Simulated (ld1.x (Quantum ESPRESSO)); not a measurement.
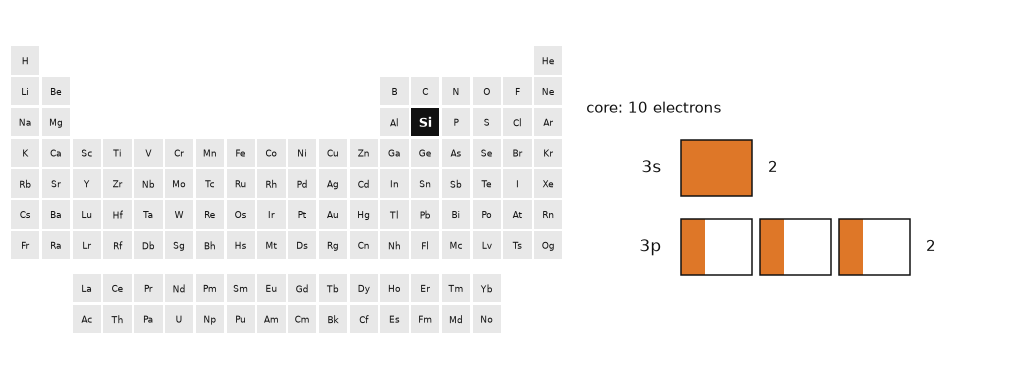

Figure 1. Left, the place of silicon in the periodic table; right, the valence shells of the reference configuration: a box for each of the 2l + 1 orbitals, shaded by the share of the shell that is filled, with the electron count at the right.

**Run report: Si, pseudopotential generation**

System: silicon (Si, Z = 14), core [Ne], reference valence 3s2 3p2, valence charge 4.
Method: RRKJ potential, PBE, scalar-relativistic, made with ld1.x (Quantum ESPRESSO) 7.5.

Input file:
```
 &input
   title='Si', zed=14., rel=1, dft='PBE', iswitch=3,
   config='[Ne] 3s2 3p2 3d-2',
   nld=3, rlderiv=2.00, eminld=-3.0, emaxld=5.0, deld=0.02
 /
 &inputp
   pseudotype=2, tm=.false., lloc=1,
   nlcc=.true., rcore=1.60,
   file_pseudopw='Si.UPF', file_wfcaegen='ae.wfc', file_wfcncgen='nc.wfc', file_beta='beta', file_chi='chi'
 /
3
3S  1  0   2.00   0.00  1.65  1.65  0.0
3D  3  2  -2.00  -0.10  1.85  1.85  0.0
3P  2  1   2.00   0.00  1.70  1.70  0.0
 &test
   configts(1)='3s2 3p2'
 /
```

Hardware: 1 CPU thread, shared host.

Command:
```bash
ld1.x < Si.in > Si.out
```

Output:
```
     Program LD1 v.7.5
     --------------------------- All-electron run ----------------------------

     Si
     scalar relativistic calculation

     atomic number is 14.00
     dft =PBE   lsd =0 sic =0 latt =0  beta=0.20 tr2=1.0E-14
     Exchange-correlation= PBE
                           (   1   4   3   4   0   0   0)
     mesh =1141 r(mesh) = 100.57892 a.u. xmin = -7.00 dx = 0.01250
     1 Ry =  13.60569312 eV, c = 137.03599908

     n l     nl                  e(Ry)          e(Ha)          e(eV)
     1 0     1S 1( 2.00)      -131.2640       -65.6320     -1785.9374
     2 0     2S 1( 2.00)       -10.2531        -5.1266      -139.5006
     2 1     2P 1( 6.00)        -7.0235        -3.5117       -95.5594
     3 0     3S 1( 2.00)        -0.7947        -0.3974       -10.8128
     3 1     3P 1( 2.00)        -0.3000        -0.1500        -4.0812

     final scf error:  5.1E-15 reached in  24 iterations

     Etot =    -579.674871 Ry,    -289.837435 Ha,   -7886.878406 eV

     Ekin =     581.106155 Ry,     290.553077 Ha,    7906.352011 eV
     Encl =   -1383.798685 Ry,    -691.899343 Ha,  -18827.540255 eV
     Eh   =     264.316384 Ry,     132.158192 Ha,    3596.207606 eV
     Exc  =     -41.298724 Ry,     -20.649362 Ha,    -561.897768 eV

     normalization and overlap integrals

     s(1S/1S) =  1.000000  <r> =   0.1113  <r2> =    0.0167  r(max) =   0.0723
     s(2S/2S) =  1.000000  <r> =   0.5680  <r2> =    0.3856  r(max) =   0.4543
     s(2P/2P) =  1.000000  <r> =   0.5376  <r2> =    0.3649  r(max) =   0.3861
     s(3S/3S) =  1.000000  <r> =   2.1632  <r2> =    5.4537  r(max) =   1.7967
     s(3P/3P) =  1.000000  <r> =   2.7953  <r2> =    9.4191  r(max) =   2.1672

     ------------------------ End of All-electron run ------------------------

     --------------------- Generating NC pseudopotential ---------------------

      Generating local pot.: lloc=1, matching radius rcloc =   1.7000

      Computing core charge for nlcc:

       r > 1.61 : true rho core
       r < 1.61 : rho core = a sin(br)/r    a=   0.26  b=   1.76

      Integrated core pseudo-charge :   0.28

      Wfc   3S  rcut= 1.667  Estimated cut-off energy=       44.04 Ry
     l=   0 Node at 0.20158234
      This function has    1 nodes for 0 < r <    1.667

 %%%%%%%%%%%%%%%%%%%%%%%%%%%%%%%%%%%%%%%%%%%%%%%%%%%%%%%%%%%%%%%%%%%%%%%%%%%%%%
     Error in routine compute_phi (1):
     phi has nodes before r_c
 %%%%%%%%%%%%%%%%%%%%%%%%%%%%%%%%%%%%%%%%%%%%%%%%%%%%%%%%%%%%%%%%%%%%%%%%%%%%%%

     stopping ...
```

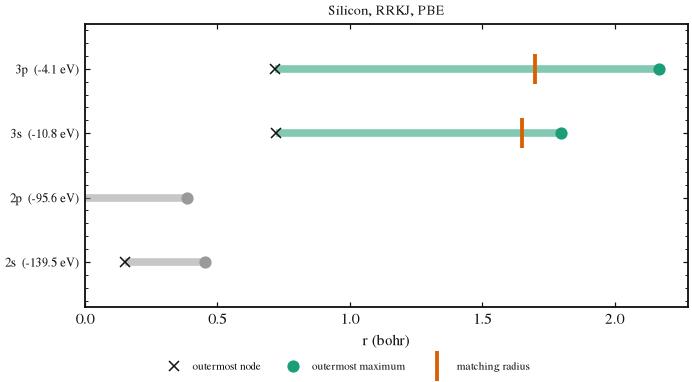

Figure 2. Outer shells of the all-electron reference atom: each bar runs from the outermost node (or the nucleus) to the outermost maximum of u(r); the tick is the radius chosen for the pseudo-wave. Shells without a tick have no pseudo-wave of their own. Levels, nodes and maxima are from ld1.x, scalar-relativistic.

- Radii against the shells: 3s: 1.65 bohr, between node and maximum; 3p: 1.70 bohr, between node and maximum.

What the run reported:

- outcome: ended with an error

Diagnosis:

The generator stopped with the message “compute_phi: phi has nodes before r_c”. In words: the RRKJ expansion in Bessel functions gave a pseudo-wave with a node inside its radius.

Run time: the run behind this lasted 0.08 s of wall time on one thread (processor not recorded).
